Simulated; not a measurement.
# SiPH6OF: nudged elastic band

System: SiPH6OF.
Method: RKS PBE0-D4/6-31G*.

It belongs to a series of runs on one base structure; here: band between the two ends. Figures and captions count atoms from 1; the log counts them from 0 in places.

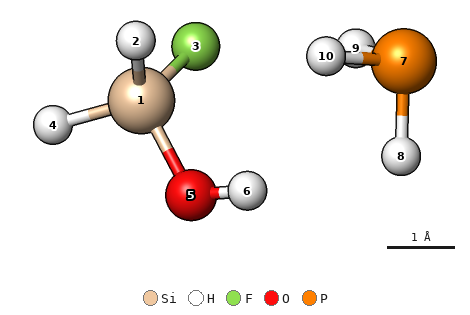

Fig. 1: The starting structure (ball-and-stick view, seen at a tilt; atoms are numbered from 1 in the order of the input).

### The input
```yaml
crystal:
  periodic: [false, false, false]
  atoms:
    - { symbol: Si, position_ang: [-0.249983, 0.427185, -0.133799] }
    - { symbol: H, position_ang: [-0.084384, 0.707055, 1.317553] }
    - { symbol: F, position_ang: [1.234045, 0.356182, -0.751532] }
    - { symbol: H, position_ang: [-1.011627, 1.478305, -0.841021] }
    - { symbol: O, position_ang: [-1.068429, -0.974648, -0.393919] }
    - { symbol: H, position_ang: [-0.757817, -1.748442, 0.092308] }
    - { symbol: P, position_ang: [1.795624, -2.856848, 1.376508] }
    - { symbol: H, position_ang: [0.740328, -3.502826, 0.669654] }
    - { symbol: H, position_ang: [2.038398, -1.912056, 0.344467] }
    - { symbol: H, position_ang: [0.917443, -1.991407, 2.08888] }
basis:
  gaussian: { orbitals: "6-31G*" }
hamiltonian:
  xc: pbe0
  dispersion: d4
neb:
  order_check: false
  images: 7
  f_tol: 0.05
  max_iterations: 60
  spring: { min: 2.0, max: 10.0 }
  final_atoms:
    - { symbol: Si, position_ang: [0.27877822, -0.405957, -0.43031653] }
    - { symbol: H, position_ang: [-0.0800992, -0.0383878, 2.99065652] }
    - { symbol: F, position_ang: [1.07123735, 0.23595921, -1.67740141] }
    - { symbol: H, position_ang: [-0.15855876, 0.67960737, 0.47380151] }
    - { symbol: O, position_ang: [-1.11666107, -1.11891158, -0.94164515] }
    - { symbol: H, position_ang: [-1.03151735, -1.92095082, -1.47094511] }
    - { symbol: P, position_ang: [1.75895933, -1.77215053, 0.57274497] }
    - { symbol: H, position_ang: [0.76983953, -2.53554803, 1.25284896] }
    - { symbol: H, position_ang: [1.85078539, -2.67393262, -0.5259752] }
    - { symbol: H, position_ang: [0.21083457, -0.46722819, 3.52533044] }
  initial_path:
    images:
      - { positions_ang: [[-0.249983, 0.427185, -0.133799], [-0.084384, 0.707055, 1.317553], [1.234045, 0.356182, -0.751532], [-1.011627, 1.478305, -0.841021], [-1.068429, -0.974648, -0.393919], [-0.757817, -1.748442, 0.092308], [1.795624, -2.856848, 1.376508], [0.740328, -3.502826, 0.669654], [2.038398, -1.912056, 0.344467], [0.917443, -1.991407, 2.08888]] }
      - { positions_ang: [[-0.19150796, 0.31878603, -0.10071808], [-0.06825434, 0.52900588, 1.44029482], [1.29658537, 0.27177355, -0.6956137], [-0.93941838, 1.40194375, -0.75326086], [-0.99705716, -1.07870481, -0.43581632], [-0.87616893, -1.77721823, 0.12177806], [1.67414269, -2.62996456, 1.22854596], [0.68862636, -3.41021522, 0.6684823], [2.14974575, -1.95216201, 0.25724972], [0.81690459, -1.69074438, 2.0381571]] }
      - { positions_ang: [[-0.13303292, 0.21038705, -0.06763716], [-0.05212468, 0.35095676, 1.56303664], [1.35912575, 0.18736509, -0.6396954], [-0.86720977, 1.3255825, -0.66550072], [-0.92568531, -1.18276162, -0.47771365], [-0.99452085, -1.80599446, 0.15124813], [1.55266139, -2.40308112, 1.08058391], [0.63692472, -3.31760444, 0.6673106], [2.26109349, -1.99226801, 0.17003245], [0.71636619, -1.39008175, 1.9874342]] }
      - { positions_ang: [[-0.07455788, 0.10198808, -0.03455624], [-0.03599502, 0.17290763, 1.68577846], [1.42166612, 0.10295664, -0.5837771], [-0.79500115, 1.24922125, -0.57774058], [-0.85431347, -1.28681843, -0.51961097], [-1.11287278, -1.83477069, 0.18071819], [1.43118008, -2.17619768, 0.93262187], [0.58522308, -3.22499366, 0.6661389], [2.37244124, -2.03237402, 0.08281517], [0.61582778, -1.08941913, 1.93671131]] }
      - { positions_ang: [[-0.01608283, -0.00641089, -0.00147532], [-0.01986537, -0.00514149, 1.80852028], [1.4842065, 0.01854819, -0.5278588], [-0.72279254, 1.17285999, -0.48998044], [-0.78294163, -1.39087524, -0.56150829], [-1.2312247, -1.86354692, 0.21018826], [1.30969877, -1.94931424, 0.78465982], [0.53352143, -3.13238288, 0.6649672], [2.48378898, -2.07248003, -0.00440211], [0.51528938, -0.7887565, 1.88598841]] }
      - { positions_ang: [[0.05763243, -0.10629742, -0.10868562], [-0.03492383, -0.01345307, 2.10405434], [1.38096421, 0.07290094, -0.81524446], [-0.58173409, 1.04954684, -0.24903496], [-0.86637149, -1.32288432, -0.65654251], [-1.18129786, -1.8778979, -0.21009508], [1.42201391, -1.90502331, 0.73168111], [0.59260096, -2.98317416, 0.81193764], [2.32553808, -2.22284317, -0.13479538], [0.43917568, -0.70837442, 2.29582392]] }
      - { positions_ang: [[0.13134769, -0.20618395, -0.21589592], [-0.04998228, -0.02176465, 2.3995884], [1.27772192, 0.1272537, -1.10263011], [-0.44067565, 0.92623368, -0.00808947], [-0.94980135, -1.25489341, -0.75157672], [-1.13137103, -1.89224887, -0.63037842], [1.53432905, -1.86073238, 0.67870239], [0.65168048, -2.83396545, 0.95890808], [2.16728718, -2.37320632, -0.26518865], [0.36306197, -0.62799235, 2.70565942]] }
      - { positions_ang: [[0.20506296, -0.30607047, -0.32310622], [-0.06504074, -0.03007622, 2.69512246], [1.17447963, 0.18160645, -1.39001576], [-0.29961721, 0.80292052, 0.23285602], [-1.03323121, -1.1869025, -0.84661094], [-1.08144419, -1.90659985, -1.05066177], [1.64664419, -1.81644145, 0.62572368], [0.71076001, -2.68475674, 1.10587852], [2.00903628, -2.52356947, -0.39558193], [0.28694827, -0.54761027, 3.11549493]] }
      - { positions_ang: [[0.27877822, -0.405957, -0.43031653], [-0.0800992, -0.0383878, 2.99065652], [1.07123735, 0.23595921, -1.67740141], [-0.15855876, 0.67960737, 0.47380151], [-1.11666107, -1.11891158, -0.94164515], [-1.03151735, -1.92095082, -1.47094511], [1.75895933, -1.77215053, 0.57274497], [0.76983953, -2.53554803, 1.25284896], [1.85078539, -2.67393262, -0.5259752], [0.21083457, -0.46722819, 3.52533044]] }
```

Launch command:
```bash
dft run input.yaml --threads 1 --pin off --max-ram 2048MiB --backend cpu --events-out ev --progress --plain --runs-dir out
```

### Output
```
Engine: dft, aarch64-unknown-linux-gnu
Functional definition: PBE0
  parameter a = 0.25
  parameter kappa = 0.804
  parameter beta = 0.06672455060314922
  exchange = (1 - a)*pbe_x(kappa = kappa, mu = beta*pi^2/3) + a*exact_x
  correlation = pbe_c(beta = beta)
827 factors; integrals over basis functions are off by at most 5.9e-4 eV
mean field evaluation 1: about -22012.8825 eV, gradient 5.1e1 eV
mean field evaluation 2: about -22007.2394 eV, gradient 7.6e1 eV
mean field evaluation 4: about -22017.1320 eV, gradient 2.8e0 eV
mean field evaluation 8: about -22017.1636 eV, gradient 9.5e-2 eV
mean field evaluation 16: about -22017.1636 eV, gradient 2.3e-5 eV
mean field -22017.16363323 eV, -809.1158397517 hartree, gradient 2.3e-5 eV, S^2 0.000000; 0 other end points of the search recorded, 0 dependent functions left out
the calculation of the forces begins
reference -22017.16366271 eV, -809.1158408352 hartree; 26, 26 occupied and 54, 54 virtual orbitals, 827 factors
828 factors; integrals over basis functions are off by at most 9.0e-4 eV
mean field -22017.14208685 eV, -809.1150479370 hartree, gradient 4.5e-5 eV, S^2 0.000000; 0 other end points of the search recorded, 0 dependent functions left out
[... from here on the field's lines of each further geometry are left out, up to the last ...]
NEB iter   1: max|band force component| = 4.474e1 eV/Å  barrier→ = 7.5973 eV  barrier← = 7.5942 eV  Δτ_max = 0.2000 Å  (228 SCF iters)
NEB iter   2: max|band force component| = 3.566e0 eV/Å  barrier→ = 3.8492 eV  barrier← = 3.8460 eV  Δτ_max = 0.2000 Å  (209 SCF iters)
NEB iter   3: max|band force component| = 2.278e0 eV/Å  barrier→ = 3.2236 eV  barrier← = 3.2204 eV  Δτ_max = 0.2000 Å  (193 SCF iters)
NEB iter   4: max|band force component| = 1.313e0 eV/Å  barrier→ = 2.8858 eV  barrier← = 2.8826 eV  Δτ_max = 0.1943 Å  (193 SCF iters)
NEB iter   5: max|band force component| = 1.049e0 eV/Å  barrier→ = 2.8077 eV  barrier← = 2.8045 eV  Δτ_max = 0.1962 Å  (192 SCF iters)
NEB iter   6: max|band force component| = 3.648e0 eV/Å  barrier→ = 3.5038 eV  barrier← = 3.5006 eV  Δτ_max = 0.0997 Å  (196 SCF iters)
NEB iter   7: max|band force component| = 1.828e0 eV/Å  barrier→ = 2.8652 eV  barrier← = 2.8621 eV  Δτ_max = 0.1646 Å  (196 SCF iters)
NEB iter   8: max|band force component| = 6.842e-1 eV/Å  barrier→ = 2.7173 eV  barrier← = 2.7141 eV  Δτ_max = 0.1498 Å  (192 SCF iters)
NEB iter   9: max|band force component| = 5.843e-1 eV/Å  barrier→ = 2.6841 eV  barrier← = 2.6810 eV  Δτ_max = 0.0931 Å  (195 SCF iters)
NEB iter  10: max|band force component| = 1.449e0 eV/Å  barrier→ = 2.6440 eV  barrier← = 2.6408 eV  CI = image 3  Δτ_max = 0.1361 Å  (190 SCF iters)
NEB iter  11: max|band force component| = 7.434e-1 eV/Å  barrier→ = 2.8739 eV  barrier← = 2.8707 eV  CI = image 3  Δτ_max = 0.2000 Å  (198 SCF iters)
NEB iter  12: max|band force component| = 6.750e-1 eV/Å  barrier→ = 2.8603 eV  barrier← = 2.8571 eV  CI = image 3  Δτ_max = 0.1579 Å  (193 SCF iters)
NEB iter  13: max|band force component| = 4.211e-1 eV/Å  barrier→ = 2.8487 eV  barrier← = 2.8455 eV  CI = image 3  Δτ_max = 0.0575 Å  (198 SCF iters)
NEB iter  14: max|band force component| = 1.971e-1 eV/Å  barrier→ = 2.8429 eV  barrier← = 2.8397 eV  CI = image 3  Δτ_max = 0.0960 Å  (197 SCF iters)
NEB iter  15: max|band force component| = 1.817e-1 eV/Å  barrier→ = 2.8385 eV  barrier← = 2.8354 eV  CI = image 3  Δτ_max = 0.0595 Å  (194 SCF iters)
NEB iter  16: max|band force component| = 1.765e-1 eV/Å  barrier→ = 2.8359 eV  barrier← = 2.8327 eV  CI = image 3  Δτ_max = 0.0567 Å  (195 SCF iters)
NEB iter  17: max|band force component| = 1.207e-1 eV/Å  barrier→ = 2.8342 eV  barrier← = 2.8311 eV  CI = image 3  Δτ_max = 0.0411 Å  (195 SCF iters)
NEB iter  18: max|band force component| = 7.131e-2 eV/Å  barrier→ = 2.8339 eV  barrier← = 2.8307 eV  CI = image 3  Δτ_max = 0.0268 Å  (198 SCF iters)
NEB iter  19: max|band force component| = 9.495e-2 eV/Å  barrier→ = 2.8336 eV  barrier← = 2.8305 eV  CI = image 3  Δτ_max = 0.0117 Å  (192 SCF iters)
NEB iter  20: max|band force component| = 7.034e-2 eV/Å  barrier→ = 2.8334 eV  barrier← = 2.8302 eV  CI = image 3  Δτ_max = 0.0134 Å  (161 SCF iters)
NEB iter  21: max|band force component| = 5.079e-2 eV/Å  barrier→ = 2.8332 eV  barrier← = 2.8300 eV  CI = image 3  Δτ_max = 0.0096 Å  (162 SCF iters)
the calculation of the forces begins
reference -22016.95606688 eV, -809.1082118289 hartree; 26, 26 occupied and 54, 54 virtual orbitals, 827 factors
827 factors; integrals over basis functions are off by at most 7.3e-4 eV
mean field evaluation 1248: about -22009.7940 eV, gradient 5.1e1 eV
mean field -22014.29886216 eV, -809.0105613568 hartree, gradient 1.9e-5 eV, S^2 0.000000; 1 other end points of the search recorded, 0 dependent functions left out
the calculation of the forces begins
reference -22014.29888934 eV, -809.0105623557 hartree; 26, 26 occupied and 54, 54 virtual orbitals, 827 factors
NEB iter  22: max|band force component| = 3.934e-2 eV/Å  barrier→ = 2.8330 eV  barrier← = 2.8299 eV  CI = image 3  Δτ_max = 0.0000 Å  (333 SCF iters)
```

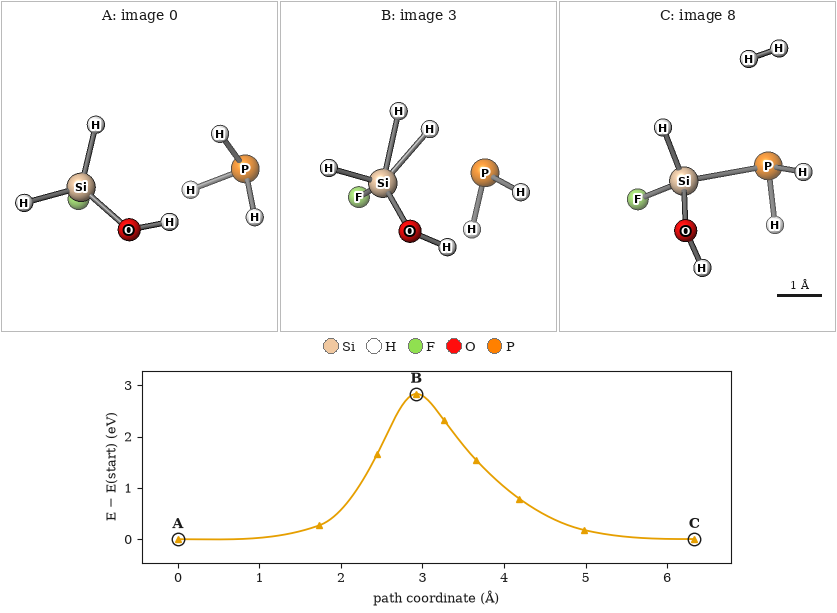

Fig. 2: Images of the last band (counted from 0; ball-and-stick, seen at a tilt) above the energy along the path; the line is a cubic interpolation that uses the forces. The highest image is number 3, 2.833 eV above the start and 2.830 eV above the end (the climbing image); the end lies 0.003 eV above the start. The path is 6.34 Å long. The band converged in 22 iterations.

```
Total energy: -22014.47734794 eV, -809.0171205883 hartree
Atom 0 at     0.046634    -0.138959     0.072677 Å, force    -0.009713     0.010938     0.000610 eV/Å
Atom 1 at     0.036101     0.226688     1.740243 Å, force     0.004008    -0.010479    -0.005924 eV/Å
Atom 2 at     1.433945     0.286120    -0.610222 Å, force    -0.007873    -0.007161    -0.002590 eV/Å
Atom 3 at    -0.756544     1.096930    -0.046174 Å, force     0.007338    -0.004122     0.001566 eV/Å
Atom 4 at    -1.016534    -1.221300    -0.542935 Å, force     0.007451     0.000486    -0.000386 eV/Å
Atom 5 at    -0.720284    -2.141784    -0.541451 Å, force     0.002773     0.003587     0.002114 eV/Å
Atom 6 at     1.547783    -2.103347     1.125382 Å, force     0.009517    -0.000663    -0.006323 eV/Å
Atom 7 at     0.518504    -3.085440     1.190014 Å, force    -0.005379    -0.002363    -0.000613 eV/Å
Atom 8 at     1.891406    -2.363648    -0.226561 Å, force    -0.000570     0.001528     0.005465 eV/Å
Atom 9 at     0.572588    -0.572761     1.608126 Å, force    -0.007552     0.008250     0.006080 eV/Å
Dipole moment:    -0.282438    -0.111103     0.041492 e Å
this run last wrote the band of iteration 22 to [file]
```

### The last band as extended XYZ (Å, eV, eV/Å)
```
10
Properties=species:S:1:pos:R:3:forces:R:3 image=0 energy=-22017.31036
Si   -0.2500    0.4272   -0.1338   -0.0189   0.0011   0.0064
H    -0.0844    0.7071    1.3176    0.0022   0.0001  -0.0004
F     1.2340    0.3562   -0.7515    0.0164   0.0001  -0.0071
H    -1.0116    1.4783   -0.8410    0.0007  -0.0024  -0.0002
O    -1.0684   -0.9746   -0.3939   -0.0001   0.0053  -0.0022
H    -0.7578   -1.7484    0.0923    0.0000  -0.0030   0.0028
P     1.7956   -2.8568    1.3765   -0.0135  -0.0008  -0.0013
H     0.7403   -3.5028    0.6697    0.0097   0.0068   0.0077
H     2.0384   -1.9121    0.3445   -0.0007   0.0018   0.0008
H     0.9174   -1.9914    2.0889    0.0043  -0.0089  -0.0065
10
Properties=species:S:1:pos:R:3:forces:R:3 image=1 energy=-22017.04053
Si   -0.1689    0.1984    0.0512   -0.1555   0.2082  -0.0573
H    -0.0820    0.2683    1.5375   -0.0831   0.0087  -0.1091
F     1.3308    0.2701   -0.5312   -0.1046   0.0433   0.0313
H    -0.9169    1.3747   -0.3980   -0.1489   0.1886  -0.2500
O    -0.9854   -1.0986   -0.5432   -0.0305   0.0894  -0.0134
H    -0.6446   -1.9954   -0.4449    0.0703   0.1329   0.1083
P     1.6980   -2.4259    1.3459    0.1522  -0.2937   0.1024
H     0.4775   -3.1522    1.2504    0.0084  -0.0879   0.0344
H     1.8232   -2.2665   -0.0629   -0.0179   0.0562   0.1063
H     1.0220   -1.1905    1.5643    0.3096  -0.3457   0.0473
10
Properties=species:S:1:pos:R:3:forces:R:3 image=2 energy=-22015.64449
Si   -0.0377    0.0095    0.1052   -0.6708   1.0623   0.2861
H    -0.0010    0.2566    1.6406   -0.2808   0.1576  -0.6827
F     1.4112    0.2391   -0.5689   -0.2839  -0.2497   0.2809
H    -0.8069    1.1966   -0.1592   -0.4911   0.6667  -0.7037
O    -0.9748   -1.1915   -0.5222    0.2756   0.1781   0.2019
H    -0.7064   -2.1180   -0.5278    0.1273   0.1259   0.1157
P     1.5850   -2.1635    1.2349    0.3544  -0.3778   0.7064
H     0.4921   -3.0733    1.2171   -0.0389   0.0718   0.1279
H     1.8412   -2.3048   -0.1697   -0.3095   0.5264   0.3056
H     0.7508   -0.8683    1.5190    1.3176  -2.1613  -0.6380
10
Properties=species:S:1:pos:R:3:forces:R:3 image=3 energy=-22014.47732
Si    0.0466   -0.1390    0.0727   -0.0097   0.0109   0.0006
H     0.0361    0.2267    1.7402    0.0040  -0.0105  -0.0059
F     1.4339    0.2861   -0.6102   -0.0079  -0.0072  -0.0026
H    -0.7565    1.0969   -0.0462    0.0073  -0.0041   0.0016
O    -1.0165   -1.2213   -0.5429    0.0075   0.0005  -0.0004
H    -0.7203   -2.1418   -0.5415    0.0028   0.0036   0.0021
P     1.5478   -2.1033    1.1254    0.0095  -0.0007  -0.0063
H     0.5185   -3.0854    1.1900   -0.0054  -0.0024  -0.0006
H     1.8914   -2.3636   -0.2266   -0.0006   0.0015   0.0055
H     0.5726   -0.5728    1.6081   -0.0076   0.0083   0.0061
10
Properties=species:S:1:pos:R:3:forces:R:3 image=4 energy=-22014.98746
Si    0.1049   -0.2457    0.0270    0.4216  -0.7286  -0.3684
H     0.0357    0.2302    1.8479    0.0238   0.0894   0.6464
F     1.4375    0.3238   -0.6668    0.1101   0.1414  -0.3923
H    -0.7221    1.0178    0.0331    0.3502  -0.4704   0.4035
O    -1.0444   -1.2419   -0.5896   -0.1415  -0.0913  -0.3269
H    -0.7392   -2.1592   -0.5645   -0.1550  -0.0744  -0.1316
P     1.5175   -2.0436    1.0355   -0.2718   0.3679  -0.5103
H     0.5422   -3.0796    1.1650    0.0130   0.0590  -0.0740
H     1.9280   -2.3963   -0.2651    0.1901  -0.3249  -0.1544
H     0.4935   -0.4230    1.7466   -0.5405   1.0319   0.9081
10
Properties=species:S:1:pos:R:3:forces:R:3 image=5 energy=-22015.76499
Si    0.1542   -0.3109   -0.0214    0.2117  -0.3448  -0.3487
H     0.0230    0.2357    2.0450   -0.1400   0.2438   0.6813
F     1.4288    0.3483   -0.7587    0.0030  -0.0362  -0.5431
H    -0.6515    0.9380    0.1900    0.3058  -0.3949   0.3511
O    -1.0530   -1.2248   -0.6731    0.0272  -0.0730  -0.3879
H    -0.7952   -2.1551   -0.6449   -0.1988  -0.1185  -0.2459
P     1.5005   -2.0063    0.9341   -0.0848   0.2700  -0.2363
H     0.5446   -3.0611    1.0827   -0.0203   0.1843  -0.0549
H     1.9348   -2.4157   -0.3487    0.0728  -0.1741  -0.0966
H     0.4675   -0.3656    1.9640   -0.1766   0.4435   0.8810
10
Properties=species:S:1:pos:R:3:forces:R:3 image=6 energy=-22016.51965
Si    0.1875   -0.3529   -0.0997    0.1130  -0.0982  -0.2454
H     0.0028    0.2231    2.3109   -0.0865   0.0969   0.4813
F     1.3683    0.3424   -0.9523   -0.1383  -0.1192  -0.4806
H    -0.5570    0.8403    0.3762    0.2189  -0.2180   0.2320
O    -1.0441   -1.2001   -0.7966    0.0439  -0.0165  -0.3062
H    -0.8599   -2.1471   -0.7908   -0.1147  -0.0617  -0.2586
P     1.5133   -1.9646    0.8685    0.0193   0.1152  -0.0306
H     0.5420   -3.0028    1.0160   -0.0247   0.1833   0.0115
H     1.9314   -2.4030   -0.4184    0.0092  -0.0275   0.0040
H     0.4692   -0.3528    2.2552   -0.0400   0.1458   0.5926
10
Properties=species:S:1:pos:R:3:forces:R:3 image=7 energy=-22017.13168
Si    0.2092   -0.3929   -0.2268    0.0029  -0.0154  -0.0846
H    -0.0402    0.1717    2.6632   -0.0319   0.0031   0.1609
F     1.2148    0.3064   -1.2715   -0.0692  -0.0446  -0.1787
H    -0.4005    0.7155    0.5356    0.0886  -0.0617   0.0468
O    -1.0681   -1.1650   -0.9281    0.0199  -0.0086  -0.0614
H    -0.9252   -2.1070   -1.0778   -0.0477   0.0138  -0.1433
P     1.5560   -1.8890    0.8084    0.0206   0.0380  -0.0081
H     0.5552   -2.8821    1.0167    0.0001   0.0736   0.0322
H     1.9655   -2.4232   -0.4461    0.0196  -0.0251   0.0169
H     0.4868   -0.3518    2.6954   -0.0028   0.0268   0.2191
10
Properties=species:S:1:pos:R:3:forces:R:3 image=8 energy=-22017.30718
Si    0.2788   -0.4060   -0.4303   -0.0030  -0.0009  -0.0123
H    -0.0801   -0.0384    2.9907    0.0116  -0.0180   0.0229
F     1.0712    0.2360   -1.6774   -0.0063  -0.0050   0.0122
H    -0.1586    0.6796    0.4738    0.0019  -0.0021  -0.0006
O    -1.1167   -1.1189   -0.9416    0.0026  -0.0012  -0.0053
H    -1.0315   -1.9210   -1.4709    0.0003   0.0061   0.0044
P     1.7590   -1.7722    0.5727   -0.0006  -0.0112   0.0029
H     0.7698   -2.5355    1.2528    0.0068   0.0082  -0.0072
H     1.8508   -2.6739   -0.5260   -0.0023   0.0056   0.0058
H     0.2108   -0.4672    3.5253   -0.0111   0.0185  -0.0227
```

### Key numbers

| quantity | value |
| --- | --- |
| outcome | converged |
| highest image above the start | 2.833 eV |
| highest image above the end | 2.830 eV |
| hardware | 1 thread of Arm Neoverse V1, 24 GiB of memory available, shared host |
| wall time | 9.8 min |
| peak memory | 0.16 GiB |

Whether the highest image is a saddle point, and of what order, was not checked.
